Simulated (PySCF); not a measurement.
**Sn⁻: atomic calculation**

Sn⁻, configuration 1s2 2s2 2p6 3s2 3p6 3d10 4s2 4p6 4d10 5s2 5p3, multiplicity 4. Computed at this level: unrestricted PBE, aug-cc-pVTZ-PP with ECP28, scalar-relativistic core potential (PySCF).

**The input**
```python
from pyscf import gto, scf, dft, mp, cc
mol = gto.M(atom="Sn 0 0 0", charge=-1, spin=3, symmetry="D2h",
            basis="aug-cc-pVTZ-PP",
            ecp="aug-cc-pVTZ-PP")
mf = dft.UKS(mol, xc="PBE")
mf.irrep_nelec = {'Ag': (4, 4), 'B1g': (1, 1), 'B2g': (1, 1), 'B3g': (1, 1), 'B1u': (2, 1), 'B2u': (2, 1), 'B3u': (2, 1)}
mf.kernel()
```

The script is an equivalent of what the driver set up; the driver started from orbitals of its own, so the log can be shorter than this script's would be, and it computed the properties (radii, ⟨L²⟩, response) afterwards. It held the occupations shell by shell, which the script's counts by irreducible representation don't always enforce.

**Log (extracts)**
```
damping factor = 0
level_shift factor = 0
DIIS = <class 'pyscf.scf.diis.CDIIS'>
diis_start_cycle = 1
diis_space = 10
diis_damp = 0
SCF conv_tol = 1e-09
SCF conv_tol_grad = None
number electrons alpha = 13  beta = 10
XC functionals = PBE
    J. P. Perdew, K. Burke, and M. Ernzerhof.,  Phys. Rev. Lett. 77, 3865 (1996)
    J. P. Perdew, K. Burke, and M. Ernzerhof.,  Phys. Rev. Lett. 78, 1396 (1997)
    J. P. Perdew, K. Burke, and M. Ernzerhof.,  Phys. Rev. Lett. 77, 3865 (1996)
    J. P. Perdew, K. Burke, and M. Ernzerhof.,  Phys. Rev. Lett. 78, 1396 (1997)
cycle= 1 E= -214.30051622856  delta_E= -0.00937  |g|= 0.0451  |ddm|= 0.601
cycle= 2 E= -214.300812497572  delta_E= -0.000296  |g|= 0.0327  |ddm|= 0.131
cycle= 3 E= -214.301099303479  delta_E= -0.000287  |g|= 0.00382  |ddm|= 0.0578
cycle= 4 E= -214.301115301258  delta_E= -1.6e-05  |g|= 0.000429  |ddm|= 0.0149
cycle= 5 E= -214.301115663411  delta_E= -3.62e-07  |g|= 2.83e-05  |ddm|= 0.00236
cycle= 6 E= -214.301115664954  delta_E= -1.54e-09  |g|= 1.06e-06  |ddm|= 0.000139
cycle= 7 E= -214.301115664956  delta_E= -1.9e-12  |g|= 6.44e-09  |ddm|= 4.94e-06
converged SCF energy = -214.301115664956  <S^2> = 3.7509219  2S+1 = 4.0004609
```

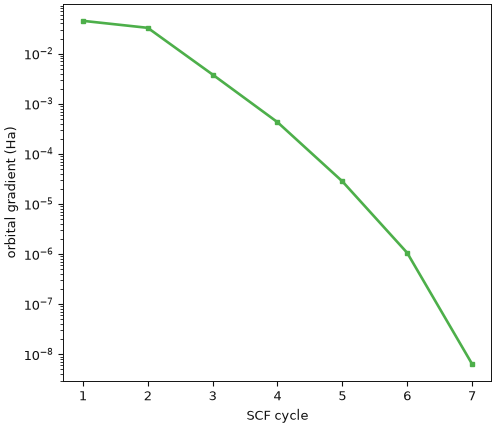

Fig. 1: Convergence: orbital gradient against the SCF cycle. The residual falls at every step. It goes from 0.045 to 6.4×10⁻⁹ in 7 steps.

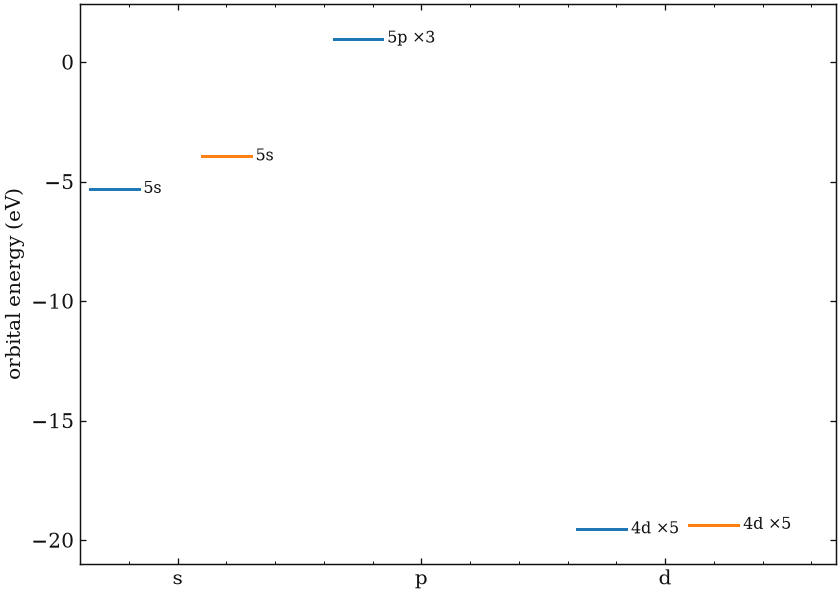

Fig. 2: Orbital energies of the mean field, from the top down to −19.5 eV, by angular momentum, α spin at the left of each column and β at the right; ×n counts the orbitals under one label. The highest filled orbital is 5p α at 0.987 eV, the lowest empty one p β at 2.43 eV. A filled level above zero isn't a property of the atom (see the remarks).

**Key numbers**

```
                                                quantity                                        value
                                                 outcome  converged; a filled orbital lies above zero
total energy (valence electrons, under a core potential)                          −214.301116 hartree
                                                    ⟨S²⟩                                        3.751
                                          SCF iterations                                            7
                                                hardware                    1 CPU thread, shared host
                                                CPU time                      1.6 s (integrals apart)
```

**Remarks**

The highest filled orbital (5p, 0.987 eV) lies above zero. That is common for anions, where the functional's self-interaction leaves the outer electrons unbound; only the finite basis holds them, so such levels depend on it.
